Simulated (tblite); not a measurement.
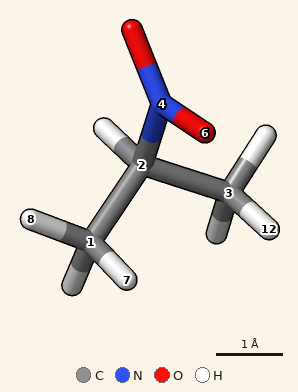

C3H7NO2, before the relaxation. The picture is a stick view, seen at a tilt.

Level of theory: GFN2-xTB geometry optimisation, gas phase in tblite.

```xyz
13

C    -0.9232   -1.0532    0.0261
C    -0.1637    0.2144   -0.3423
C     1.3539   -0.0169   -0.4002
N    -0.4429    1.2727    0.7023
O    -0.9906    2.3014    0.3248
O    -0.1170    1.0253    1.8775
H    -0.6002   -1.4727    0.9773
H    -1.9985   -0.8393    0.1141
H    -0.7904   -1.8191   -0.7430
H    -0.5248    0.6065   -1.2835
H     1.5850   -0.7319   -1.1966
H     1.7416   -0.4101    0.5390
H     1.8665    0.9233   -0.6133
```

> What does the optimiser find from here?

H12 moves most after the best rigid fit: 0.083 Å. By element the largest moves are H 0.083 Å, O 0.077 Å, N 0.038 Å, C 0.020 Å. Some distances before and after: N4–O6 1.244 → 1.206 Å, C2–N4 1.513 → 1.486 Å, N4–O5 1.225 → 1.207 Å, C2–C3 1.536 → 1.523 Å. Among the angles between lasting bonds that change: C2–C1–H7 112.6° → 109.8°, C2–C3–H12 111.9° → 109.8°. After 33 geometry steps the energy has fallen by 9.85 kJ/mol.

The structure at the end:

```xyz
13

C    -0.9276   -1.0435    0.0209
C    -0.1678    0.2255   -0.3437
C     1.3359   -0.0107   -0.4061
N    -0.4302    1.2380    0.7122
O    -0.9627    2.2663    0.3720
O    -0.0932    0.9640    1.8374
H    -0.6082   -1.3968    0.9988
H    -1.9995   -0.8599    0.0463
H    -0.7261   -1.8172   -0.7144
H    -0.5406    0.6535   -1.2787
H     1.5583   -0.7744   -1.1461
H     1.6961   -0.3458    0.5641
H     1.8613    0.9014   -0.6805
```

After the run, drawn alike:

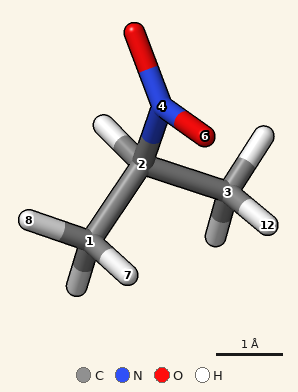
